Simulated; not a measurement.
# Dielectric response of CsCaF3 (001), CsF faces films

Wanted: ε of perovskite CsCaF3 (001), CsF faces by finite fields on slabs, and the band edges against the vacuum where run.

Method: plane-wave DFT, PBE, built-in PAW, in the first sound run; inputs show where later runs differ.

## 1. The structure

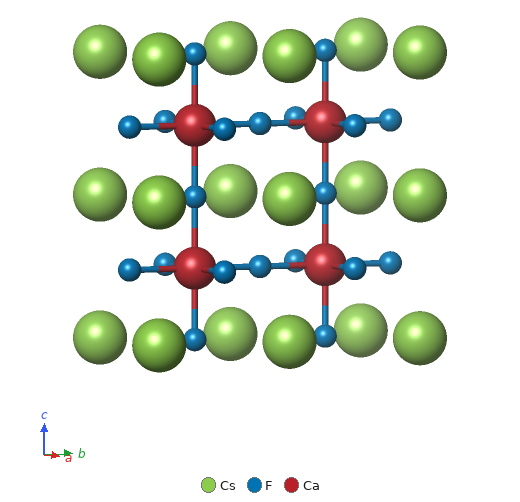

The starting structure, seen from the side, with the c axis up (caesium green, fluorine blue, calcium red). 1×2×1 cells are drawn. Some periodic images of atoms are drawn too.

The cell holds 12 atoms: 3 Cs, 7 F and 2 Ca. Cell: a = 4.520 Å, b = 4.520 Å, c = 27.040 Å, α = 90.0°, β = 90.0°, γ = 90.0°. It derives from CsCaF3 (perovskite CsCaF3). Vacuum lies along c.

## 2. Relaxation, 12 atoms, units 2

The structure is relaxed first, because levels and dipoles at a surface follow the positions of the outer atoms.

input.yaml

```yaml
crystal:
  lattice:
    - [4.52, 0.0, 0.0]
    - [0.0, 4.52, 0.0]
    - [0.0, 0.0, 27.04]
  atoms:
    - { symbol: Cs, position: [0.0, 0.0, 0.3328402367] }
    - { symbol: F, position: [0.5, 0.5, 0.3328402367] }
    - { symbol: Ca, position: [0.5, 0.5, 0.4164201183] }
    - { symbol: F, position: [0.0, 0.5, 0.4164201183] }
    - { symbol: F, position: [0.5, 0.0, 0.4164201183] }
    - { symbol: Cs, position: [0.0, 0.0, 0.5] }
    - { symbol: F, position: [0.5, 0.5, 0.5] }
    - { symbol: Ca, position: [0.5, 0.5, 0.5835798817] }
    - { symbol: F, position: [0.0, 0.5, 0.5835798817] }
    - { symbol: F, position: [0.5, 0.0, 0.5835798817] }
    - { symbol: Cs, position: [0.0, 0.0, 0.6671597633] }
    - { symbol: F, position: [0.5, 0.5, 0.6671597633] }
kpoints:
  mp_grid: { grid: [6, 6, 1] }
hamiltonian:
  xc: pbe
scf:
  occupations: { method: fixed }
  convergence: { dr2_threshold: 1.0e-09 }
efield:
  axis: 3
  dipole_correction: true
  ramp_position: 0.97
  ramp_width: 0.06
relax:
  f_tol: 0.003
  max_steps: 100
output:
  eigenvalues: true
  write_potential: true
  write_density: true
  volumetric_format: npy
```

Started as:

```sh
dft run input.yaml --threads 4 --pin off --max-ram 12288MiB --backend cpu --events-out ev --progress --plain --runs-dir out
```

Numbers of over 12 decimals in the logs are rounded to 6 here.

The log of the run:

```text
Engine: dft, aarch64-unknown-linux-gnu
Pseudopotentials: kind: paw
Pseudopotential: Cs, paw, valence charge 9, recommended cutoff 420 eV (normal), Cs.paw
Pseudopotential: F, paw, valence charge 7, recommended cutoff 420 eV (normal), F.paw
Pseudopotential: Ca, paw, valence charge 10, recommended cutoff 420 eV (normal), Ca.paw
Functional definition: PBE
  parameter kappa = 0.804
  parameter beta = 0.066725
  exchange = pbe_x(kappa = kappa, mu = beta*pi^2/3)
  correlation = pbe_c(beta = beta)
Crystal: 12 atoms, lattice volume = 552.438 Å³
Basis set: ecut = 420 eV, 10795 PW (Γ), exchange–correlation on 64×64×384 points (8 copies of the dense FFT grid, shifted against one another)
Bands: 60, of which v1, the nominal top of the filled ones, is band 48 counted from 1 (47 counted from 0)
Symmetry: 8 space group operations
k-points: 10 of 36
Non-local potential: Cs, projectors of the file, l = 0: 3, l = 1: 2, l = 2: 2, l = 3: 2
Non-local potential: F, projectors of the file, l = 0: 2, l = 1: 2, l = 2: 1
Non-local potential: Ca, projectors of the file, l = 0: 3, l = 1: 2, l = 2: 2
PAW form: soft (Blöchl's): semilocal exchange-correlation on the pseudo side does not see the compensation charge
PAW one-centre angular grid: Cs, 194 points (default); XC on 64 Gauss nodes
PAW one-centre angular grid: F, 110 points (default); XC on 64 Gauss nodes
PAW one-centre angular grid: Ca, 110 points (default); XC on 64 Gauss nodes
Initial density: superposition of atomic densities (neutral atoms: chi_scale 0, normalization atom), corrected by the library's trained network
Initial wavefunctions: pseudopotential atomic-orbital guess
Functional: x = pbe(κ = 0.804, μ = 0.219515), c = pbe(β = 0.066725)
SCF iter   1: F=—  HF=-26324.736839 eV  |F-HF|=—  |Δ(HF+E_count)|=         —  Δρ=4.52e-4  dr2=2.39e-3  ethr=1.77e-3  p=0.000 e·Å  D=9.66e-14 V/Å  ΔV_dip=-0.00 eV  dr2_dipole=2.07e-9  V_vac-E_F(+/−)=6.03/6.03 eV  ⟨swp⟩=5.4  Hψ=2007  notcnv=0  defer=86
efield: sawtooth ramp at fractional position 0.9700 (set: `efield.ramp_position`, or a place that a band, a saddle search or an elastic batch's reference lends), width 0.0600; the density the first Hamiltonian is built on has a dipole p = 0.000 e·Å; the dipole correction subtracts the counter field D = 9.66e-14 V/Å, which shifts the + side's vacuum level by -0.00 eV against the − side's; the planar-averaged density in the ramp window peaks in size at 5.0e-6 e/Å³
preconditioner: auto → Resta (q_TF=auto, 2.038 Å⁻¹)  ε∞=1.9  [insulator: Δε(μ)=5.169 eV  Ē_g=15.692 eV  n_scr=88 (ndim 8)  ℏωp=15.2 eV  f_vac=0.553  ε∞_Penn≈1.9  vacuum switching on, ρ_ref=1.8e-2 e/Å³]
SCF iter   2: F=—  HF=-26324.738846 eV  |F-HF|=—  |Δ(HF+E_count)|=   2.01e-3  Δρ=4.12e-4  dr2=7.71e-4  ethr=2.49e-6  p=0.000 e·Å  D=1.09e-5 V/Å  ΔV_dip=-0.00 eV  dr2_dipole=1.25e-9  V_vac-E_F(+/−)=5.96/5.96 eV  ⟨swp⟩=4.6  Hψ=1598  notcnv=0  defer=100
density mixer auto → msr1: gapped (density of states about μ 0.00 of a free-electron gas's, 88 screened modes)
SCF iter   3: F=—  HF=-26324.739521 eV  |F-HF|=—  |Δ(HF+E_count)|=   6.75e-4  Δρ=1.74e-4  dr2=1.74e-4  ethr=8.04e-7  p=0.000 e·Å  D=1.78e-6 V/Å  ΔV_dip=-0.00 eV  dr2_dipole=2.37e-11  V_vac-E_F(+/−)=5.93/5.93 eV  ⟨swp⟩=3.2  Hψ=1037  notcnv=0  defer=100
SCF iter   4: F=—  HF=-26324.739839 eV  |F-HF|=—  |Δ(HF+E_count)|=   3.18e-4  Δρ=4.11e-5  dr2=8.64e-6  ethr=1.81e-7  p=-0.000 e·Å  D=-2.76e-6 V/Å  ΔV_dip=0.00 eV  dr2_dipole=8.39e-11  V_vac-E_F(+/−)=5.90/5.90 eV  ⟨swp⟩=3.3  Hψ=881  notcnv=0  defer=100
SCF iter   5: F=—  HF=-26324.740197 eV  |F-HF|=—  |Δ(HF+E_count)|=   3.58e-4  Δρ=1.91e-5  dr2=1.40e-6  ethr=9.00e-9  p=-0.000 e·Å  D=-6.42e-7 V/Å  ΔV_dip=0.00 eV  dr2_dipole=2.31e-12  V_vac-E_F(+/−)=5.90/5.90 eV  ⟨swp⟩=3.1  Hψ=1013  notcnv=0  defer=100
SCF iter   6: F=—  HF=-26324.740199 eV  |F-HF|=—  |Δ(HF+E_count)|=   2.12e-6  Δρ=1.25e-5  dr2=5.54e-7  ethr=1.46e-9  p=0.000 e·Å  D=1.65e-7 V/Å  ΔV_dip=-0.00 eV  dr2_dipole=5.50e-13  V_vac-E_F(+/−)=5.89/5.89 eV  ⟨swp⟩=2.0  Hψ=962  notcnv=0  defer=100
SCF iter   7: F=—  HF=-26324.740199 eV  |F-HF|=—  |Δ(HF+E_count)|=   4.06e-7  Δρ=3.52e-6  dr2=5.05e-8  ethr=5.77e-10  p=0.000 e·Å  D=4.65e-8 V/Å  ΔV_dip=-0.00 eV  dr2_dipole=3.41e-14  V_vac-E_F(+/−)=5.89/5.89 eV  ⟨swp⟩=2.0  Hψ=959  notcnv=0  defer=100
SCF iter   8: F=—  HF=-26324.740199 eV  |F-HF|=—  |Δ(HF+E_count)|=   6.25e-8  Δρ=6.26e-7  dr2=1.61e-9  ethr=5.26e-11  p=0.000 e·Å  D=2.89e-8 V/Å  ΔV_dip=-0.00 eV  dr2_dipole=6.25e-15  V_vac-E_F(+/−)=5.90/5.90 eV  ⟨swp⟩=2.0  Hψ=944  notcnv=0  defer=100
iter 9 did not close the SCF: its close was put off until two iterations running show no level that it waits for move by more than its bar (scf_convergence_deferred on its scf_iter line)
SCF iter   9: F=-26324.740199 eV  HF=-26324.740199 eV  |F-HF|=2.80e-10  |Δ(HF+E_count)|=   1.03e-9  Δρ=3.32e-7  dr2=3.89e-10  ethr=1.04e-12  p=0.000 e·Å  D=1.48e-8 V/Å  ΔV_dip=-0.00 eV  dr2_dipole=1.95e-15  V_vac-E_F(+/−)=5.90/5.90 eV  ⟨swp⟩=29.0  Hψ=5700  notcnv=0
iter 10 did not close the SCF: its close was put off until two iterations running show no level that it waits for move by more than its bar (scf_convergence_deferred on its scf_iter line)
SCF iter  10: F=-26324.740199 eV  HF=-26324.740199 eV  |F-HF|=4.37e-11  |Δ(HF+E_count)|=  4.00e-11  Δρ=4.27e-8  dr2=7.18e-12  ethr=1.00e-12  p=0.000 e·Å  D=3.75e-9 V/Å  ΔV_dip=-0.00 eV  dr2_dipole=1.43e-16  V_vac-E_F(+/−)=5.90/5.90 eV  ⟨swp⟩=6.0  Hψ=3045  notcnv=0
SCF iter  11: F=-26324.740199 eV  HF=-26324.740199 eV  |F-HF|=1.46e-11  |Δ(HF+E_count)|=  3.64e-12  Δρ=7.39e-9  dr2=2.36e-13  ethr=1.00e-12  p=-0.000 e·Å  D=-1.49e-9 V/Å  ΔV_dip=0.00 eV  dr2_dipole=3.34e-17  V_vac-E_F(+/−)=5.90/5.90 eV  ⟨swp⟩=4.9  Hψ=2603  notcnv=0
SCF 1 converged in 11 iterations: F = -26324.740199 eV  dr2 = 2.36e-13
  greatest PAW one-centre occupation: 0.995 electrons in one spin orbital (limit 2), on the Ca atom at site 7 (counted from 0), in its partial waves of l = 0
relax step   1: F+E_penalty+E_count = -26324.74019924 eV  Δ(F+E_penalty+E_count) = +0.000e0 eV  max|allowed force component| = 2.462e-1 eV/Å  Δτ_max = 0.0000 Å  (11 SCF iters, accepted)
Initial density: handed on by an earlier stage of this run
Initial wavefunctions: those handed on with the density
iter 1 solved again at ethr=3.40e-5 eV; its pass at ethr=3.10e-3 eV (dr2=3.26e-2 eV) is discarded
[...]
relax step   5: F+E_penalty+E_count = -26324.75904722 eV  Δ(F+E_penalty+E_count) = -7.479e-5 eV  max|allowed force component| = 9.598e-3 eV/Å  Δτ_max = 0.0050 Å  (8 SCF iters, accepted)
SCF iter   1: F=—  HF=-26324.758748 eV  |F-HF|=—  |Δ(HF+E_count)|=         —  Δρ=4.35e-5  dr2=4.82e-5  ethr=1.45e-7  p=0.000 e·Å  D=5.43e-8 V/Å  ΔV_dip=-0.00 eV  dr2_dipole=1.28e-13  V_vac-E_F(+/−)=5.88/5.88 eV  ⟨swp⟩=2.1  Hψ=1002  notcnv=0  defer=100
efield: sawtooth ramp at fractional position 0.9700 (set: `efield.ramp_position`, or a place that a band, a saddle search or an elastic batch's reference lends), width 0.0600; the density the first Hamiltonian is built on has a dipole p = 0.000 e·Å; the dipole correction subtracts the counter field D = 5.43e-8 V/Å, which shifts the + side's vacuum level by -0.00 eV against the − side's; the planar-averaged density in the ramp window peaks in size at 1.1e-7 e/Å³
preconditioner: auto → Resta (q_TF=auto, 2.038 Å⁻¹)  ε∞=1.9  [insulator: Δε(μ)=5.224 eV  Ē_g=15.554 eV  n_scr=88 (ndim 8)  ℏωp=15.2 eV  f_vac=0.549  ε∞_Penn≈1.9  vacuum switching on, ρ_ref=1.8e-2 e/Å³]
SCF iter   2: F=—  HF=-26324.758724 eV  |F-HF|=—  |Δ(HF+E_count)|=   2.46e-5  Δρ=1.80e-5  dr2=6.84e-6  ethr=5.02e-8  p=-0.000 e·Å  D=-2.54e-8 V/Å  ΔV_dip=0.00 eV  dr2_dipole=6.41e-15  V_vac-E_F(+/−)=5.88/5.88 eV  ⟨swp⟩=2.0  Hψ=867  notcnv=0  defer=75  κ⁻¹=1.0e0(r=1)
density mixer auto → broyden: gapped, where msr1 would fit the directions that read negative (density of states about μ 0.00 of a free-electron gas's, 88 screened modes)
SCF iter   3: F=—  HF=-26324.759064 eV  |F-HF|=—  |Δ(HF+E_count)|=   3.40e-4  Δρ=6.51e-6  dr2=2.85e-7  ethr=7.12e-9  p=-0.000 e·Å  D=-5.25e-8 V/Å  ΔV_dip=0.00 eV  dr2_dipole=4.56e-17  V_vac-E_F(+/−)=5.88/5.88 eV  ⟨swp⟩=2.0  Hψ=776  notcnv=0  defer=71  κ⁻¹=4.2e-2(r=2)
SCF iter   4: F=—  HF=-26324.759064 eV  |F-HF|=—  |Δ(HF+E_count)|=   3.54e-8  Δρ=3.36e-6  dr2=4.97e-8  ethr=2.96e-10  p=-0.000 e·Å  D=-5.54e-8 V/Å  ΔV_dip=0.00 eV  dr2_dipole=9.08e-16  V_vac-E_F(+/−)=5.88/5.88 eV  ⟨swp⟩=2.0  Hψ=858  notcnv=0  defer=75  κ⁻¹=7.2e-3(r=3)
SCF iter   5: F=—  HF=-26324.759064 eV  |F-HF|=—  |Δ(HF+E_count)|=   1.78e-9  Δρ=1.21e-6  dr2=4.70e-9  ethr=5.18e-11  p=-0.000 e·Å  D=-6.32e-8 V/Å  ΔV_dip=0.00 eV  dr2_dipole=2.67e-15  V_vac-E_F(+/−)=5.88/5.88 eV  ⟨swp⟩=2.0  Hψ=923  notcnv=0  defer=75  κ⁻¹=2.8e-4(r=4)
iter 6 did not close the SCF: its close was put off until two iterations running show no level that it waits for move by more than its bar (scf_convergence_deferred on its scf_iter line)
SCF iter   6: F=-26324.759064 eV  HF=-26324.759064 eV  |F-HF|=4.37e-11  |Δ(HF+E_count)|=   1.24e-9  Δρ=3.02e-7  dr2=2.23e-10  ethr=1.04e-12  p=-0.000 e·Å  D=-4.55e-8 V/Å  ΔV_dip=0.00 eV  dr2_dipole=1.24e-14  V_vac-E_F(+/−)=5.88/5.88 eV  ⟨swp⟩=13.3  Hψ=4024  notcnv=0  κ⁻¹=3.0e-5(r=5)
iter 7 did not close the SCF: its close was put off until two iterations running show no level that it waits for move by more than its bar (scf_convergence_deferred on its scf_iter line)
SCF iter   7: F=-26324.759064 eV  HF=-26324.759064 eV  |F-HF|=9.09e-11  |Δ(HF+E_count)|=  1.06e-10  Δρ=1.25e-7  dr2=3.25e-11  ethr=1.00e-12  p=-0.000 e·Å  D=-2.10e-8 V/Å  ΔV_dip=0.00 eV  dr2_dipole=1.99e-16  V_vac-E_F(+/−)=5.88/5.88 eV  ⟨swp⟩=5.9  Hψ=2965  notcnv=0  κ⁻¹=3.0e-6(r=6)
SCF iter   8: F=-26324.759064 eV  HF=-26324.759064 eV  |F-HF|=4.00e-11  |Δ(HF+E_count)|=  1.46e-11  Δρ=2.96e-8  dr2=1.96e-12  ethr=1.00e-12  p=-0.000 e·Å  D=-1.38e-8 V/Å  ΔV_dip=0.00 eV  dr2_dipole=1.85e-16  V_vac-E_F(+/−)=5.88/5.88 eV  ⟨swp⟩=5.7  Hψ=2749  notcnv=0
SCF 6 converged in 8 iterations: F = -26324.759064 eV  dr2 = 1.96e-12
relax step   6: F+E_penalty+E_count = -26324.75906359 eV  Δ(F+E_penalty+E_count) = -1.636e-5 eV  max|allowed force component| = 1.933e-3 eV/Å  Δτ_max = 0.0011 Å  (8 SCF iters, accepted)
WARN: The output density's exchange-correlation potential varies sharply where the density is thin. Do not read a vacuum level from v_tot or v_xc, or from such a field of the output density. On a cell that repeats whose density bears no net charge and no dipole along the vacuum's axis use v_es (v_loc + v_h of the components); under efield.dipole_correction with no amplitude use v_es + v_field, which holds any externa [...]
SCF converged after 8 iterations
Stability not checked: this state was not tested for a lower state beside it, because the mixer in use, unlike msr1, does not test its closes by its own steps (another_mixer; see scf.mixing.algorithm and scf.lower_state_search)
Free energy (F): -26324.759064 eV
Harris-Foulkes:  -26324.759064 eV  (|F-HF|=4.00e-11)
Internal energy: -26324.759064 eV  (E = F + TS)
E sigma→0 (E₀):  -26324.759064 eV
Fermi energy:    -2.014044 eV
Dipole field:    D = -0.000000 V/Å  (p = -0.000000 e·Å, saw-weighted, corrected)
Work function:   Φ+ = 5.8796 eV   Φ− = 5.8796 eV
Levels:          The Fermi level and band energies are counted from a zero that moves with the ramp; work functions are not
--- Per-component energies (eV) ---
  E_band       = -1053.726643
  E_kinetic    = 2435.497594
  E_local      = -72456.618761  (includes V_loc(G=0)·N_el)
  E_nonlocal   = 730.456859
  E_hartree    = 35168.715601
  E_xc         = -1364.186139
  E_vxc        = -1448.041604  (∫ρ·V_xc dr)
  E_paw        = -18319.576633  (= ΣΔE_a)
  E_vpaw       = -652.466407  (= ΣTr[D̂ρ^β])
  E_aug_tail   = 0.014483  (compensation charges beyond the density's cutoff)
  E_efield     = 0.000000  (sawtooth field / dipole correction)
  E_vefield    = -0.000000  (∫n·V_field dr)
  E_ewald      = 27480.937930
  E_smearing   = -0.000000  (= −TS)
  E_closure    = 0.000000  (closes the sum)
  Σ components = -26324.759064   (vs F -26324.759064, Δ=0.00e0)
--- Forces (eV/Å), atoms counted from 1 ---
  atom   1  Cs    -0.00000000     0.00000000     0.00048845
  atom   2  F     -0.00000000     0.00000000    -0.00116399
  atom   3  Ca     0.00000000     0.00000000     0.00193335
  atom   4  F      0.00000000     0.00000000    -0.00052244
  atom   5  F     -0.00000000     0.00000000    -0.00052244
  atom   6  Cs    -0.00000000     0.00000000     0.00000012
  atom   7  F      0.00000000     0.00000000    -0.00000013
  atom   8  Ca     0.00000000     0.00000000    -0.00193324
  atom   9  F      0.00000000     0.00000000     0.00052239
  atom  10  F     -0.00000000     0.00000000     0.00052239
  atom  11  Cs     0.00000000     0.00000000    -0.00048836
  atom  12  F      0.00000000     0.00000000     0.00116388
  max |Σ_I F_I| component: 7.67e-9 eV/Å
--- Band table (eV; the first three rows and the last of 10) ---
  k-point 0: bands = [... 44 lower, -2.1176, -2.1176, -2.1112, -2.1112, 3.2128, 3.2679, 4.0994, 4.7700, ... 8 higher]
  k-point 1: bands = [... 44 lower, -2.1801, -2.1723, -2.1690, -2.1440, 3.4342, 3.4771, 4.3221, 5.0126, ... 8 higher]
  k-point 2: bands = [... 44 lower, -2.3035, -2.2924, -2.2287, -2.2088, 4.0161, 4.0456, 4.9372, 5.5437, ... 8 higher]
  k-point 9: bands = [... 44 lower, -2.0188, -2.0188, -2.0140, -2.0140, 5.6081, 5.6081, 5.6451, 5.6451, ... 8 higher]
--- Relaxed structure (6 steps of the walk, 6 accepted, 0 SCFs on fresh bases) ---
  F+E_penalty+E_count = -26324.75906359 eV   max|allowed force component| = 1.933e-3 eV/Å
  atoms:
    - { symbol: Cs, position: [0, 0.0, 0.330393] }
    - { symbol: F, position: [0.5, 0.5, 0.330898] }
    - { symbol: Ca, position: [0.5, 0.5, 0.414095] }
    - { symbol: F, position: [0, 0.5, 0.413983] }
    - { symbol: F, position: [0.5, 0.0, 0.413983] }
    - { symbol: Cs, position: [0, 0.0, 0.500000] }
    - { symbol: F, position: [0.5, 0.5, 0.500000] }
    - { symbol: Ca, position: [0.5, 0.5, 0.585905] }
    - { symbol: F, position: [0, 0.5, 0.586017] }
    - { symbol: F, position: [0.5, 0.0, 0.586017] }
    - { symbol: Cs, position: [0, 0.0, 0.669607] }
    - { symbol: F, position: [0.5, 0.5, 0.669102] }
```

It took 70 s on 4 threads of Arm Neoverse V1, shared host; peak memory 1.1 GiB.

Relaxation path:

```tsv
step	energy less that of the first step (eV)	largest force component (eV/Å)
1	0.0000	0.2462
2	-0.0154	0.1401
3	-0.0171	0.0849
4	-0.0188	0.0181
5	-0.0188	0.0096
6	-0.0189	0.0019
```

Forces are held to the 8 operations that the run works with; a distortion that breaks them can't arise in this run.

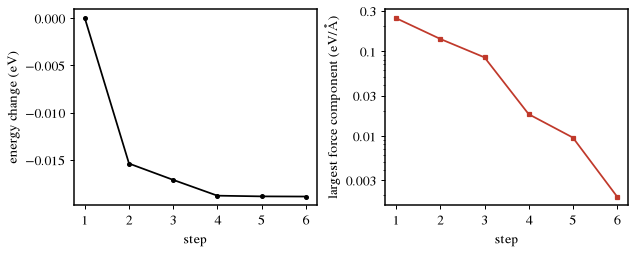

Energy and largest force along the relaxation.

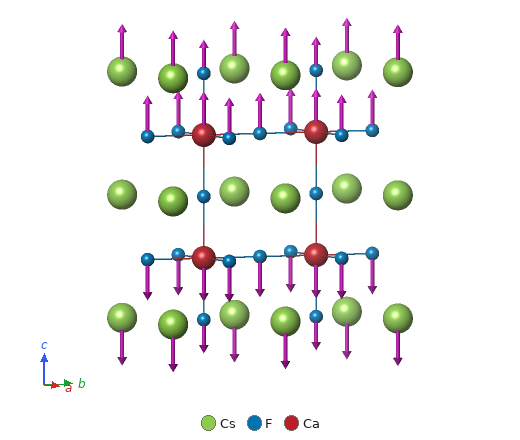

Displacements in the relaxation, exaggerated; the longest in the cell stands for 0.07 Å. 1×2×1 cells are drawn. Some periodic images of atoms are drawn too.

The atoms that moved most (Å):

```tsv
atom	dx	dy	dz	length
Cs1	0.000	0.000	-0.066	0.066
Cs11	0.000	0.000	0.066	0.066
F9	0.000	0.000	0.066	0.066
F10	0.000	0.000	0.066	0.066
F5	0.000	0.000	-0.066	0.066
F4	0.000	0.000	-0.066	0.066
Ca8	0.000	0.000	0.063	0.063
Ca3	0.000	0.000	-0.063	0.063
```

This step gave:

```
gap on the k-mesh             : 5.227 eV
dipole along the normal       : -7.58e-8 e·Å
ionisation energy, upper face : 5.880 eV
electron affinity, upper face : 0.6528 eV
```

Running mean over 4.52 Å of the planar mean; the ramp of the sawtooth is left out. The electron's electrostatic potential energy less the highest filled level by z:

```tsv
z (Å)	electron's electrostatic potential energy less the highest filled level (eV)
4	5.88
6	5.57
8	3.23
10	0.559
12	0.573
14	0.709
16	0.617
18	1.62
20	3.95
22	5.87
```

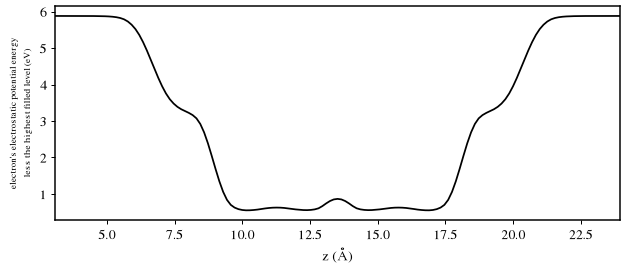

Electron's electrostatic potential energy less the highest filled level, plotted against z.

The relaxation took 6 steps and lowered the energy by 0.019 eV; the largest force on the free atoms ends at 0.0019 eV/Å.

The gap is 5.23 eV, with the valence edge 5.88 eV and the conduction edge 0.65 eV under the upper vacuum level.

(Part 1 of 5 ends here.)

[Logs are printed without paths, hosts, clocks, repeated set-up lines and the standing remarks that a program may print on its own settings, such as how far it seeks lower states.]

[Hosts, paths, dates, database ids (printed as entryN), source tags and the programs' standing remarks are cut or masked in the printed files.]

[Maps of the electrostatic potential energy from the program leave out the sawtooth potential of an applied field or a dipole correction, so their vacuum need not be flat; planar profiles and work functions include it.]
